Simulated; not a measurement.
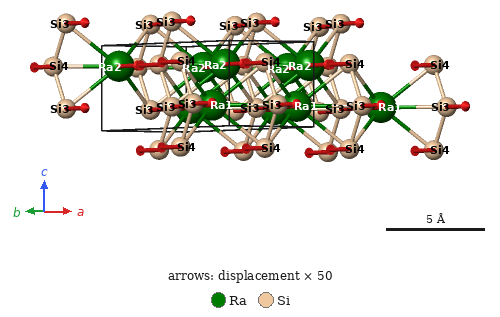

This is a relaxation of solid RaSi (built on the CrB type) (coarse preliminary run). The starting structure is drawn; red arrows show the displacements (the part carried along by the change of the cell is left out), 50 times their true length.

A ball-and-stick model of the conventional cell (2 times the calculation's cell), repeated 2 × 1 × 1 with one cell outlined, seen from a free direction. Lengths and directions refer to the drawn axes.

Case: volume 35.326 Å^3/atom.

All numbers below come from an electronic-structure code, DFT PBE, scalar-relativistic, plane waves, PAW.

The input:
```yaml
crystal:
  lattice:
    - [2.4917198006, -6.5057590408, 0.0]
    - [2.4917198006, 6.5057590408, 0.0]
    - [0.0, 0.0, 4.3584402728]
  atoms:
    - { symbol: Ra, position: [0.865909533, 0.134090467, 0.25] }
    - { symbol: Ra, position: [0.134090467, 0.865909533, 0.75] }
    - { symbol: Si, position: [0.5505401604, 0.4494598396, 0.25] }
    - { symbol: Si, position: [0.4494598396, 0.5505401604, 0.75] }
basis:
  ecutwfc: 600
  ecutrho_ratio: 5
kpoints:
  mp_grid: { grid: [4, 4, 4] }
hamiltonian:
  xc: pbe
scf:
  occupations: { method: gaussian, width: 0.05 }
output:
  forces: true
  stress: true
  eigenvalues: true
relax:
  f_tol: 0.04
  max_steps: 40
  cell: { stress_tol: 0.4, fix: [volume] }
```

Question: Describe the change and its energy.

Answer: After 4 accepted moves (5 points after the start) the energy has fallen by 23.7 meV per cell of the calculation. The largest force component goes from 0.17 to 0.012 eV/Å. Pressure: 0.28 GPa at the start and −0.55 GPa at the end. At 1 point the geometry stayed and the basis and grid were re-selected for the new cell (energy shift of less than 0.05 meV per cell of the calculation at most each time). The largest moves relative to the cell, 0.048 Å, are those of Ra1, Ra2, Si3 and Si4. Ra1 goes along +b. By element the largest moves are Ra 0.048 Å, Si 0.048 Å. The drawn cell changes at constant volume: a 4.983 → 5.157 Å (+3.5 %), b 13.012 → 12.659 Å (−2.7 %), c 4.358 → 4.329 Å (−0.7 %). Among the contacts that change: Ra1–Si3 4.103 → 3.897 Å, Ra1–Si3 (another image) 3.461 → 3.545 Å, Ra1–Si4 3.484 → 3.529 Å, Si3–Si4 2.545 → 2.564 Å. The space group stays Cmcm (No. 63).

Timing: the PBE fixed-volume relaxation behind this (4 atoms in its input) took 56 s on 2 threads (processor not recorded). The program was a development build.
